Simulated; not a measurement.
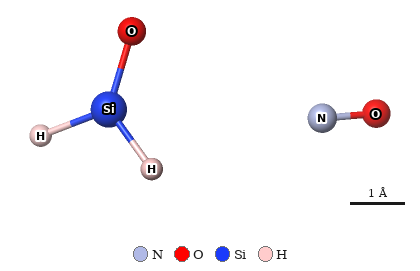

*The input geometry (ball-and-stick view, seen on its broad side).*

Bond lengths as drawn: H–Si 1.49 Å, N–O 1.06 Å and O–Si 1.52 Å.

Single-point calculation, with input and output: SiNH2O2 (charge +1)

The run: single-point calculation of SiNH2O2, charge +1. Method and program: B3LYP/6-31G*, RKS, dispersion D4.

## What the program printed
```
Functional definition: B3LYP
  name "B3LYP"
  parameter a0 = 0.2
  parameter ax = 0.72
  parameter ac = 0.81
  exchange = (1 - a0 - ax)*slater_x + ax*b88_x + a0*exact_x
  correlation = (1 - ac)*vwn_rpa_c + ac*lyp_c
619 factors; integrals over basis functions are off by at most 6.0e-4 eV
mean field evaluation 1: about -13465.8812 eV, gradient 9.0e1 eV
mean field evaluation 2: about -13193.5322 eV, gradient 2.0e2 eV
mean field evaluation 4: about -13475.8074 eV, gradient 5.4e1 eV
mean field evaluation 8: about -13481.2993 eV, gradient 6.2e0 eV
mean field evaluation 16: about -13481.7557 eV, gradient 2.2e-1 eV
mean field evaluation 32: about -13481.2539 eV, gradient 9.6e0 eV
mean field evaluation 64: about -13481.6172 eV, gradient 8.7e-1 eV
mean field -13481.75745445 eV, -495.4454481878 hartree, gradient 8.3e-6 eV, S^2 0.000000; 4 other end points of the search recorded, 0 dependent functions left out
reference -13481.75767757 eV, -495.4454563870 hartree; 19, 19 occupied and 49, 49 virtual orbitals, 619 factors
Total energy: -13481.84751290 eV, -495.4487577745 hartree
```

The run was set up as follows.

## Input file
```yaml
crystal:
  periodic: [false, false, false]
  atoms:
    - {symbol: N, position_ang: [0.000000, 0.000000, -0.531610]}
    - {symbol: O, position_ang: [0.000000, 0.000000, 0.531610]}
    - {symbol: O, position_ang: [1.199570, -1.736440, -3.811400]}
    - {symbol: Si, position_ang: [-0.115480, -1.188330, -4.328830]}
    - {symbol: H, position_ang: [-0.935350, -1.846310, -5.378370]}
    - {symbol: H, position_ang: [-0.738710, 0.071170, -3.846950]}
basis:
  gaussian: {orbitals: "6-31G*"}
total_charge: 1
hamiltonian: {xc: {name: B3LYP}, dispersion: d4}
```

Launch command:
```bash
dft run job.yaml --threads 1 --pin off --max-ram 2610MiB --events-out events.jsonl --progress --plain --runs-dir runs
```

## Results in brief

```json
{"quantity": "outcome", "value": "converged"}
{"quantity": "total energy", "value": "−495.448758 hartree"}
{"quantity": "SCF energy", "value": "−495.445456 hartree"}
{"quantity": "dispersion energy", "value": "−0.003301 hartree"}
{"quantity": "basis functions", "value": "68"}
{"quantity": "SCF solution under orbital rotations", "value": "stable"}
{"quantity": "hardware", "value": "1 thread of Intel Xeon @ 2.70GHz, 189 GiB of memory available, shared host"}
{"quantity": "wall time", "value": "4.8 s"}
{"quantity": "peak memory", "value": "0.12 GiB"}
```
